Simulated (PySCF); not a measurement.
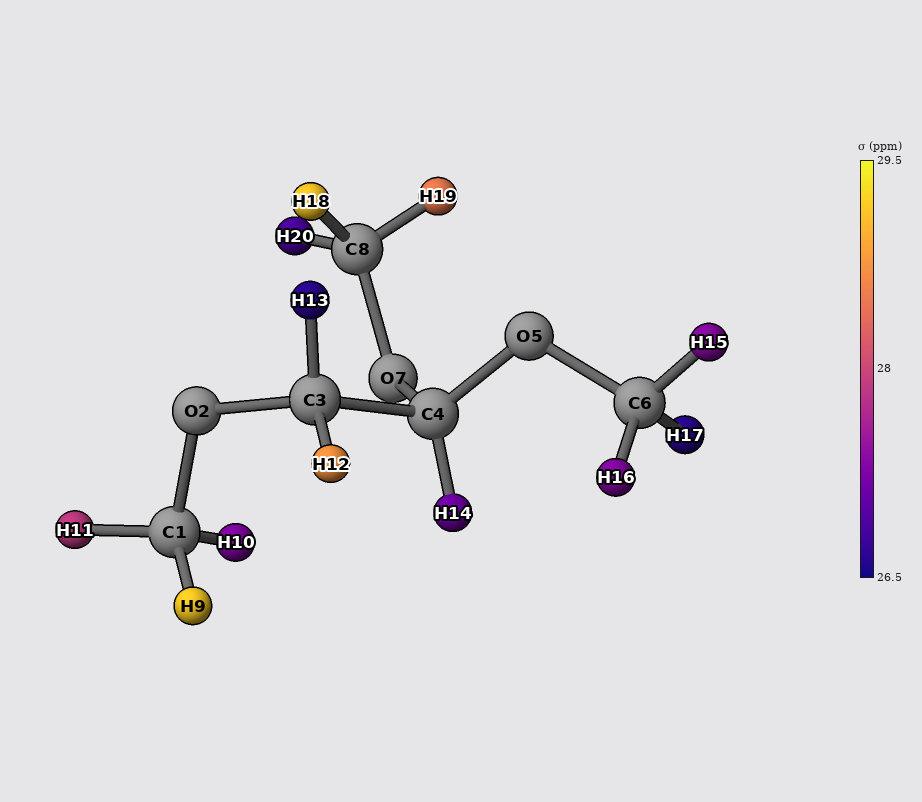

Atoms are coloured by their isotropic NMR shieldings (H only, the others grey). Geometry: a frame of a GFN2-xTB molecular-dynamics simulation, not a minimum. Properties computed with GIAO PBE0/pcSseg-1 NMR shielding, non-relativistic, gas phase (PySCF 2.14.0).

Which H atom is the most shielded (lowest chemical shift)?

H9 (29.20 ppm).

Which H atom is the least shielded (highest chemical shift)?

H13, H17 (26.66 ppm).

How wide is the range of H shifts?

2.54 ppm.

List the isotropic NMR shieldings of the H atoms.

```json
{"atom": "H9", "σ (ppm)": "29.20"}
{"atom": "H10", "σ (ppm)": "27.31"}
{"atom": "H11", "σ (ppm)": "27.88"}
{"atom": "H12", "σ (ppm)": "28.76"}
{"atom": "H13", "σ (ppm)": "26.66"}
{"atom": "H14", "σ (ppm)": "27.16"}
{"atom": "H15", "σ (ppm)": "27.37"}
{"atom": "H16", "σ (ppm)": "27.33"}
{"atom": "H17", "σ (ppm)": "26.66"}
{"atom": "H18", "σ (ppm)": "29.17"}
{"atom": "H19", "σ (ppm)": "28.53"}
{"atom": "H20", "σ (ppm)": "26.89"}
```

The PBE0/pcSseg-1 NMR shielding run behind this (20 atoms in its input) took 1.8 min of wall time on one thread (processor not recorded).
